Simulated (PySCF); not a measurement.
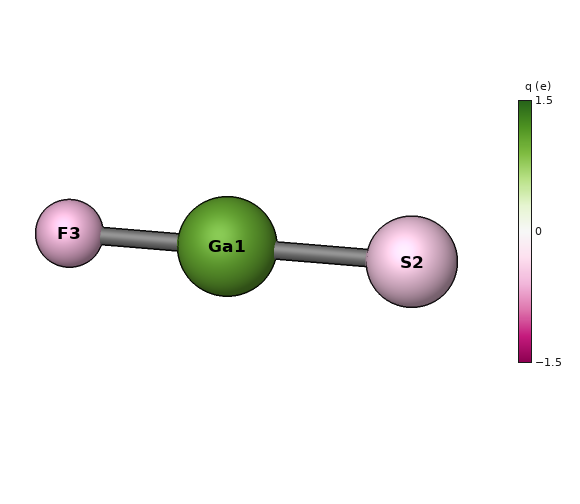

Atoms are coloured by their atomic polar tensor charges. The computed structure is the end point of a PBE0/def2-TZVP optimisation. Level of theory: RKS-based PBE0, Ga def2-TZVP, S def2-TZVP, F def2-TZVP; non-relativistic; density fitting (PySCF 2.14.0).

List the atomic polar tensor charges.

| atom | value (e) |
| --- | --- |
| Ga1 | 1.06 |
| S2 | −0.47 |
| F3 | −0.59 |

Run time: the PySCF run behind this (3 atoms in its input) took 2.4 min on 2 threads of Intel Xeon at 2.5 GHz (Skylake/Cascade Lake). The host was shared with other jobs.
